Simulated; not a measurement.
# Structure of MgO

MgO, cubic, space group Fm3̄m (No. 225), a = 4.208 Å. This is the relaxed structure, by r²SCAN.

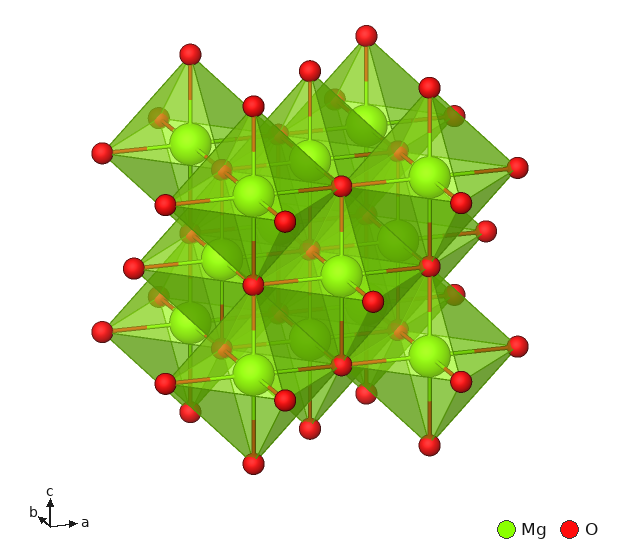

The Mg atoms sit inside the shaded polyhedra. The frame is the conventional cell. Atoms beyond the cell are drawn where they complete the neighbours of those inside.

Each Mg has six O neighbours, 2.10 Å away, at the corners of a regular octahedron. The MgO₆ octahedra share edges and corners with one another. Each O is bound to six Mg. Taken together, the bonds run through the whole crystal in three dimensions.

The conventional cell holds 4 formula units in 74.5 Å³, which makes a density of 3.59 g/cm³.

Measured cost: 12 s on 4 threads of AMD EPYC (Zen 3), shared host (cell relaxation, r2SCAN, MgO, 2 atoms, k-mesh 8×8×8, cutoff 600 eV).
